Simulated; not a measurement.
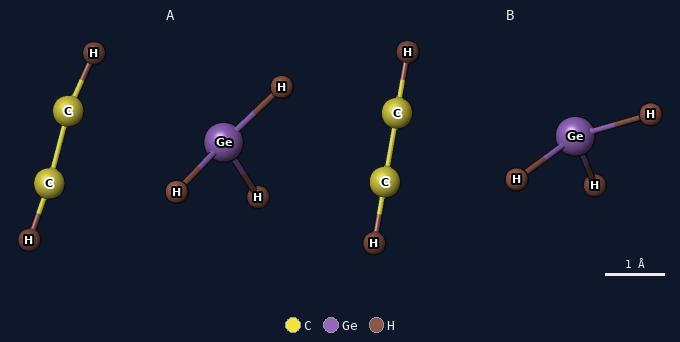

Two geometries of C2H5Ge (multiplicity 2) (started from a transition state, displaced along its imaginary mode), drawn at one scale. One is the start of a relaxation, the other its converged end. The picture is a ball-and-stick view, seen at a tilt.

All numbers below come from UKS PBE0-D4/def2-TZVP. Set-up: force threshold 0.005 eV/Å; at most 200 steps.

### Which geometry has the lower energy?

Structure B is the relaxed one. The energy falls by 10.7 kcal/mol in 15 accepted moves (17 points after the start). The largest force component goes from 6.2 to 0.0049 eV/Å. The line search rejected the trial steps at points 6, 8 of the run, counted from 0. The largest move after the best rigid fit is that of an H atom, 0.74 Å. By element the largest moves are H 0.74 Å, Ge 0.26 Å, C 0.24 Å. Some distances before and after: C–C 1.276 → 1.197 Å, Ge–H 1.493 → 1.543 Å, C–H 1.018 → 1.065 Å, Ge–H 1.570 → 1.538 Å. Bond angles that change, for instance: C–C–H 169.9° → 179.7°, C–C–H 174.7° → 179.7°, H–Ge–H 114.5° → 110.8°. The run took 37 s on 4 threads of Arm Neoverse V2, on a shared host.

Limits of the set-up: the start holds two separate molecules, 3.2 Å apart at their closest, whose relative position is a soft coordinate.
